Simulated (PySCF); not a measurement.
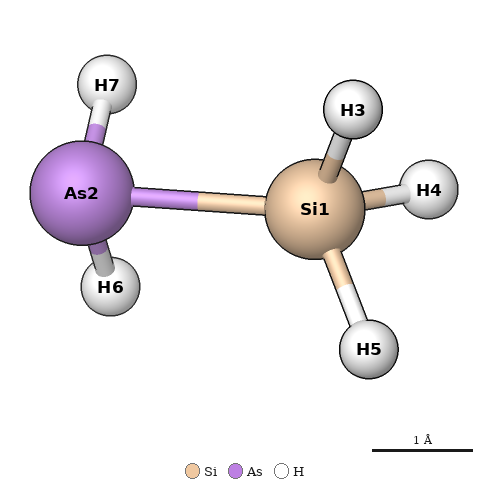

Geometry: a frame of a GFN2-xTB molecular-dynamics simulation, not a minimum.

What is the geometry at As2?

As2 has 3 neighbours (Si1 at 2.38, H6 at 1.51, H7 at 1.45 Å); the arrangement is trigonal pyramidal.

Run time: the PBE0/pcSseg-1 NMR shielding run behind this (7 atoms in its input) took 10 s on one thread (processor not recorded).
